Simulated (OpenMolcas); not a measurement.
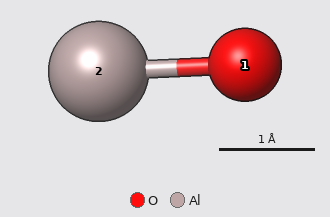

The structure as given in the input (ball-and-stick view, seen at a tilt; atoms are numbered from 1 in the order of the input). Sticks mark near contacts. Bond lengths as drawn: Al–O 1.57 Å.

Single-point calculation of AlO

- system: AlO (oxoaluminum), multiplicity 2, SMILES [O]=[Al]
- method: CASSCF/ANO-XS-VDZ (OpenMolcas 26.06)

The geometry comes from this level: GFN2-xTB.

Log:
```
--- Start Module: gateway ---

                                              &GATEWAY

                       available to each process: 1.9 GB of memory, 1 thread

++    Symmetry information:
      ---------------------

                    Character Table for C1

                             E
                    a        1  x, y, xy, Rz, z, xz, Ry, yz, Rx, I
--

++    Basis set information:
      ----------------------

      Basis set label: O.ANO-XS...3S2P.

      Electronic valence basis set:
      ------------------
      Associated Effective Charge   8.000000 au
      Associated Actual Charge      8.000000 au
      Nuclear Model: Finite nucleus - Gaussian distribution
        Gaussian exponent, Xi/bohr**(-2):  5.86314E+08

      Shell  nPrim  nBasis  Cartesian Spherical Contaminant
         s       8       3        X
         p       4       2        X

      Basis set label: AL.ANO-XS...4S3P.

      Electronic valence basis set:
      ------------------
      Associated Effective Charge  13.000000 au
      Associated Actual Charge     13.000000 au
      Nuclear Model: Finite nucleus - Gaussian distribution
        Gaussian exponent, Xi/bohr**(-2):  4.43360E+08

      Shell  nPrim  nBasis  Cartesian Spherical Contaminant
         s      11       4        X
         p       7       3        X
--

++    Molecular structure info:
      -------------------------

                    ************************************************
                    **** Cartesian Coordinates / bohr, angstrom ****
                    ************************************************

     Center  Label                x              y              z                     x              y              z
        1      O1               0.000000       0.000000       0.000000              0.000000       0.000000       0.000000
        2      AL2              0.000000       0.000000       2.966965              0.000000       0.000000       1.570050
--

            Nuclear Potential Energy             35.05266068 au

--- Stop Module: gateway /rc=_RC_ALL_IS_WELL_ ---

--- Start Module: seward ---

                                              &SEWARD

                       available to each process: 1.9 GB of memory, 1 thread

               SEWARD will generate:
                  Multipole Moment integrals up to order  2
                  Kinetic Energy integrals
                  Nuclear Attraction integrals (finite nuclei - Gaussian type)
                  One-Electron Hamiltonian integrals
                  Velocity integrals
                  Orbital angular momentum around (  0.0000   0.0000   1.8627 )
                  Velocity quadrupole around (  0.0000   0.0000   1.8627 )
                  RI decomposed two-electron repulsion integrals stored Cholesky style
                   - acCD auxiliary basis
                   - CD Threshold:   1.00E-04

                   Integrals are discarded if absolute value <: 1.00E-14
                   Integral cutoff threshold is set to       <: 1.00E-16

            Nuclear Potential Energy             35.05266068 au

      Basis set specifications :
      Symmetry species         a
      Basis functions           22

--- Stop Module: seward /rc=_RC_ALL_IS_WELL_ ---

--- Start Module: rasscf ---

                                              &RASSCF

                       available to each process: 1.9 GB of memory, 1 thread

      Header of the ONEINT file:
      --------------------------

      OrdInt status: non-squared

      Cartesian coordinates in angstrom:
      -----------------------------------------------------
      No.  Label        X            Y            Z
      -----------------------------------------------------
       1   O1         0.00000000   0.00000000   0.00000000
       2   AL2        0.00000000   0.00000000   1.57005000
      -----------------------------------------------------
      Nuclear repulsion energy =   35.05266068

++    Wave function specifications:
      -----------------------------

      Number of closed shell electrons          16
      Number of electrons in active shells       5
      Max number of holes in RAS1 space          0
      Max nr of electrons in RAS3 space          0
      Number of inactive orbitals                8
      Number of active orbitals                  5
      Number of secondary orbitals               9
      Spin quantum number                      0.5
      State symmetry                             1
--

++    Orbital specifications:
      -----------------------

      Symmetry species                           1
                                                 a
      Frozen orbitals                            0
      Inactive orbitals                          8
      Active orbitals                            5
      RAS1 orbitals                              0
      RAS2 orbitals                              5
      RAS3 orbitals                              0
      Secondary orbitals                         9
      Deleted orbitals                           0
      Number of basis functions                 22
--

++    CI expansion specifications:
      ----------------------------

      Number of CSFs                            75
      Number of determinants                   100
      Number of root(s) required                 1
      Root chosen for geometry opt.              1
      CI root used                               1

      highest root included in the CI            1
      max. size of the explicit Hamiltonian     75
--

++    Optimization specifications:
      ----------------------------

      RASSCF algorithm: LK RI/DF
      Maximum number of macro iterations       200
      Maximum number of SX iterations          100
      Threshold for RASSCF energy            1.000E-08
      Threshold for max MO rotation          1.000E-01
      Threshold for max BLB element          1.000E-04
      Level shift parameter                  5.000E-01
      Make Quasi-Newton update
--

      The MO-coefficients are taken from the file:
      step1.UnaOrb
      Title:UHF natural orbitals

      Total molecular charge    0.00

      ************************************************************************************************************************
      *                                            Wave function control section                                             *
      ************************************************************************************************************************

                                         RASSCF iterations: Energy and convergence statistics
                                         ----------------------------------------------------

          iter iter root      energy       change     param      element    value   shift minimum  type update hh:mm:ss
 Nr of preliminary CI iterations:   1
        1   1   17    1  -316.64598029    0.00E+00  -6.75E-02    9  22 1 -6.35E-02*  0.25   0.00    SX    NO    0:00:00
        2   1   28    1  -316.65274256   -6.76E-03*  4.90E-02    9  22 1 -3.81E-02*  0.24   0.00    SX    NO    0:00:00
        3   1   18    1  -316.65558882   -2.85E-03*  3.59E-02    9  22 1 -2.26E-02*  0.24   0.00    SX    NO    0:00:00
        4   1   19    1  -316.65679443   -1.21E-03*  2.41E-02    9  19 1  1.31E-02*  0.24   0.00    SX    NO    0:00:00
        5   1   18    1  -316.65732071   -5.26E-04*  2.73E-02    9  19 1  7.88E-03*  0.23   2.24    LS   YES    0:00:00
        6   1   18    1  -316.65764694   -3.26E-04*  1.07E-02    7  11 1 -2.62E-03*  0.23   1.41    LS   YES    0:00:00
        7   1   18    1  -316.65769295   -4.60E-05* -6.35E-03    9  22 1  2.19E-03*  0.23   1.29    QN   YES    0:00:00
        8   1   17    1  -316.65773119   -3.82E-05* -6.56E-03    9  22 1  1.85E-03*  0.23   1.34    QN   YES    0:00:00
        9   1   17    1  -316.65775204   -2.08E-05*  4.72E-03    7  15 1  6.01E-04*  0.23   1.28    QN   YES    0:00:00
       10   1   16    1  -316.65775897   -6.93E-06*  6.57E-03   10  20 1 -5.80E-04*  0.23   1.39    QN   YES    0:00:00
       11   1   14    1  -316.65776499   -6.02E-06*  1.74E-03    9  22 1 -5.58E-04*  0.23   1.07    QN   YES    0:00:00
       12   1   14    1  -316.65776634   -1.35E-06*  4.30E-03    8  14 1 -6.76E-04*  0.23   1.79    QN   YES    0:00:00
       13   1   15    1  -316.65776645   -1.04E-07*  1.99E-03   10  20 1  4.00E-04*  0.23   0.53    LS   YES    0:00:00
       14   1   13    1  -316.65776706   -6.17E-07*  8.57E-04    8  14 1 -4.81E-04*  0.23   0.94    QN   YES    0:00:00
       15   1   12    1  -316.65776732   -2.53E-07*  1.28E-03    8  14 1 -1.99E-04*  0.23   2.50    LS   YES    0:00:00
       16   1   11    1  -316.65776745   -1.37E-07* -2.74E-04    9  19 1 -1.36E-04*  0.23   0.91    QN   YES    0:00:00
       17   1    9    1  -316.65776752   -6.26E-08* -5.32E-04    8  14 1 -8.61E-05   0.23   1.47    QN   YES    0:00:00
       18   1    9    1  -316.65776756   -4.39E-08*  1.50E-04    8  14 1  6.01E-05   0.23   0.86    QN   YES    0:00:00
       19   1    7    1  -316.65776756    3.61E-09   3.29E-05    8  14 1 -1.25E-04*  0.23   0.30    QN   YES    0:00:00
       20   1    6    1  -316.65776756   -3.89E-09   4.87E-05    8  14 1 -6.16E-05   0.23   2.50    QN   YES    0:00:00
      Convergence after 20 iterations
       21   1    6    1  -316.65776756   -3.42E-09   4.87E-05    8  14 1 -4.78E-05   0.23   2.50    QN   YES    0:00:00

      ************************************************************************************************************************
                                                      Wave function printout:
                       occupation of active orbitals, and spin coupling of open shells (u,d: Spin up or down)
      ************************************************************************************************************************

      Note: transformation to natural orbitals
      has been made, which may change the order of the CSFs.

      printout of CI-coefficients larger than  0.05 for root  1
      energy=    -316.657768
      conf/sym  11111     Coeff  Weight
             1  22u00  -0.96645 0.93402
             6  2udu0   0.06675 0.00446
            13  ud20u  -0.11791 0.01390
            21  uu20d   0.10278 0.01056
            36  uduud   0.05080 0.00258
            41  02u02  -0.12407 0.01539

      Natural orbitals and occupation numbers for root  1
      sym 1:   1.929172   1.947459   1.024524   0.024724   0.074121

      ************************************************************************************************************************
      *                                                    Final results                                                     *
      ************************************************************************************************************************

++    Final optimization conditions:
      ------------------------------

      Average CI energy                            -316.65776756
      RASSCF energy for state  1                   -316.65776756
      Super-CI energy                                -0.00000000
      RASSCF energy change                           -0.00000000
      Max change in MO coefficients              -4.827E-05
      Max non-diagonal density matrix element     4.866E-05
      Maximum BLB matrix element                 -4.777E-05
      (orbital pair   8,  14 in symmetry   1)
      Norm of electronic gradient            8.434E-05
--

      Final state energy(ies):
      ------------------------

::    RASSCF root number  1 Total energy:   -316.65776756
      Von Neumann Entropy (Root   1) =  0.83646

      Mulliken population analysis for root number:  1
      -----------------------------------------------

++    Molecular charges:
      ------------------

      Mulliken charges per centre
      ---------------------------

                O1      AL2
      Total    8.7420 12.2580

      N-E     -0.7420  0.7420

      Total electronic charge=   21.000000

      Total            charge=   -0.000000
--

      Expectation values of various properties for root number:  1
      -----------------------------------------------------------

++    Molecular properties:
      ---------------------

      Charge (e):
                      =   -0.0000
      Dipole Moment (debye):
      Origin of the operator (angstrom)=    0.0000    0.0000    0.9857
                   X=  1.7834E-03               Y=  4.9413E-04               Z=  4.1185E+00           Total=  4.1185E+00
      Quadrupole Moment (debye*angstrom):
      Origin of the operator (angstrom)=    0.0000    0.0000    0.9857
                  XX= -1.5419E+01              XY=  2.7821E-01              XZ= -1.0484E-03              YY= -1.6348E+01
                  YZ= -2.9264E-04              ZZ= -2.0462E+01
      In traceless form (debye*angstrom)
                  XX=  2.9860E+00              XY=  4.1731E-01              XZ= -1.5725E-03              YY=  1.5926E+00
                  YZ= -4.3896E-04              ZZ= -4.5786E+00
--

      Mulliken spin population analysis for root number:  1
      ---------------------------------------------------

++    Molecular charges:
      ------------------

      Mulliken spin population per centre
      ---------------------------

                O1      AL2
      Total    0.2862  0.7138

      Total electronic spin=    1.000000
--

      LoProp population analysis for root number:  1
      -----------------------------------------------

++    LoProp analysis:
      ----------------

++    Static properties:
      ------------------

      LoProp Charges per center

                   O1       AL2
      Nuclear      8.0000  13.0000
      Electronic  -8.6617 -12.3383

      Total       -0.6617   0.6617
--

      Natural Bond Order analysis for root number:  1

++    Natural Bond Order analysis
      ---------------------------
      Based on LoProp computed density
      -------------------------------------------------------------------------------------
      Atom A       Atom B       Bond Order
      -------------------------------------------------------------------------------------
      NBO located      1.000 non-bonded electrons on atom O1
      NBO located      0.970 non-bonded electrons on atom O1
      NBO located      0.987 non-bonded electrons on atom O1
      NBO located      0.991 non-bonded electrons on atom AL2
      NBO located      0.993 non-bonded electrons on atom AL2
      NBO located      1.000 non-bonded electrons on atom AL2
      NBO located      0.999 non-bonded electrons on atom AL2
      NBO located      0.999 non-bonded electrons on atom AL2
      The remaining    2.905 electrons are to be considered as diffuse
--

--

      Average orbitals are written to the RASORB file
      Natural orbitals for root   1 are written to the RASORB.1 file
      Spin density orbitals for root   1 are written to the SPDORB.1 file

--- Stop Module: rasscf /rc=_RC_ALL_IS_WELL_ ---
--- Module rasscf spent 1 second ---

.##################.
.# Happy landing! #.
.##################.

    Timing: Wall=1.93 User=1.60 System=0.32
```

The run was set up as follows.

The input:
```
* AlO CASSCF
>>> EXPORT MOLCAS_PRINT=2

&GATEWAY
  COORD
  mol.xyz
  BASIS
  ANO-XS-VDZ
  GROUP
  NoSym
  RICD

&SEWARD

&RASSCF
  FILEORB
  $CurrDir/step1.UnaOrb
  SPIN
  2
  NACTEL
  5 0 0
  INACTIVE
  8
  RAS2
  5
  ORBLISTING
  Nothing
  ORBAPPEAR
  Compact
```

File mol.xyz:
```
2

O      0.000000     0.000000     0.000000
Al     0.000000     0.000000     1.570050
```

Launch command:
```bash
export MOLCAS_MEM=1860
pymolcas step2.input > step2.log
```

Summary:

```tsv
quantity	value
outcome	converged
total energy	−316.657768 hartree
CASSCF energy	−316.657768 hartree
basis functions	22
hardware	1 thread of Arm Neoverse V1, 24 GiB of memory available, shared host
wall time	2.2 s
peak memory	0.082 GiB
```

Notes:

These settings are looser than, or depart from, a standard set-up, so the numbers are not reference values for this system. The record of the run, not the program, notes: basis set made for a relativistic Hamiltonian, run without one.
